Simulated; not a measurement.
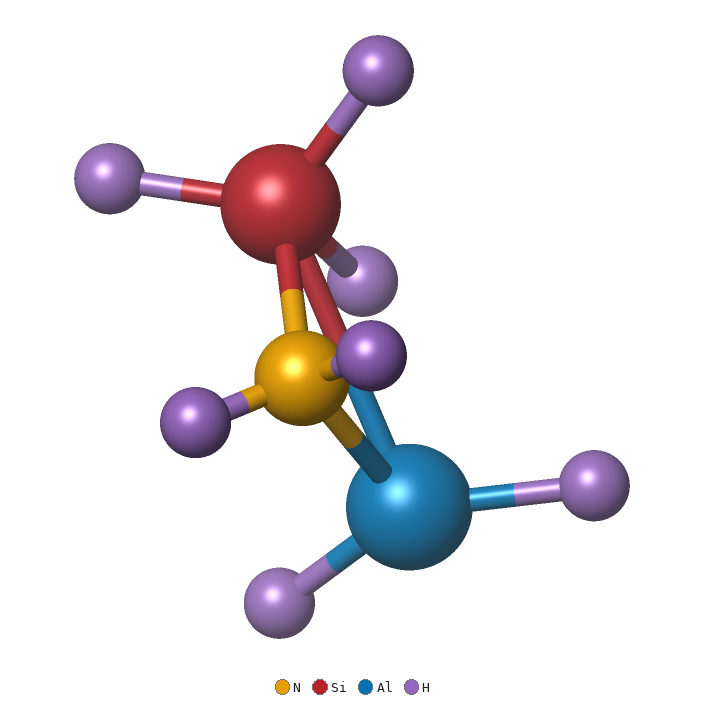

State: charge +1, singlet. The geometry was computed by an optimisation with PBE-D4/def2-SVP. No frequency run is at hand to confirm it as a minimum. Level of theory: RKS PBE-D4/def2-SVP.

> Estimate the dispersion correction.

−15.4 kJ/mol.

Run time: the run behind this (10 atoms in its input) took 33 s of wall time on 2 threads of Arm Neoverse V2. The host was shared, so the time is rough. The program was a development build.
